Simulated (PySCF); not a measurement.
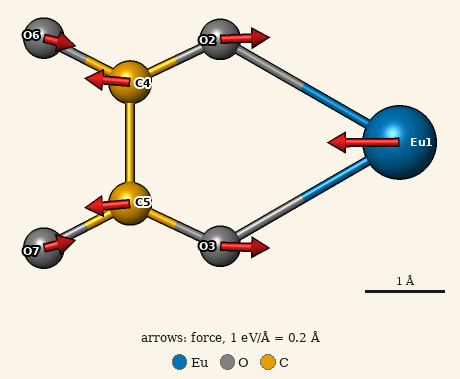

Starting geometry of EuC$_{2}$O$_{4}$ with the computed forces as red arrows. Style: ball-and-stick. Shown face on.

The calculation used RKS PBE0, Eu lcecp-0-SVP with ECP53, O def2-SVP, C def2-SVP; non-relativistic Hamiltonian with scalar-relativistic core potentials; density fitting in PySCF 2.14.0. (symmetry kept (C2v))

**Is this structure relaxed? If not, where do the atoms go?**

It isn't relaxed: the largest force vector, on Eu1, is 4.65 eV/Å. The final displacements follow the starting forces only in part (cosine between the two patterns 0.70). The energy falls by 173.4 kJ/mol in 7 geometry steps. The largest force component goes from 4.6 to 0.0061 eV/Å. Eu1 moves most after the best rigid fit: 0.43 Å. Largest moves by element: Eu 0.43 Å, O 0.11 Å, C 0.03 Å. Some distances before and after: Eu1–O2 2.645 → 2.199 Å, Eu1–C4 3.524 → 3.085 Å, O2–C4 1.275 → 1.320 Å, C4–O6 1.239 → 1.200 Å. Among the angles between lasting bonds that change: O2–Eu1–O3 60.4° → 73.0°, Eu1–O3–C5 124.3° → 120.4°, C4–C5–O7 117.4° → 120.8°. Cost: 38 s on 2 threads of Arm Neoverse V1, with other jobs on the host, peak memory 0.89 GiB.
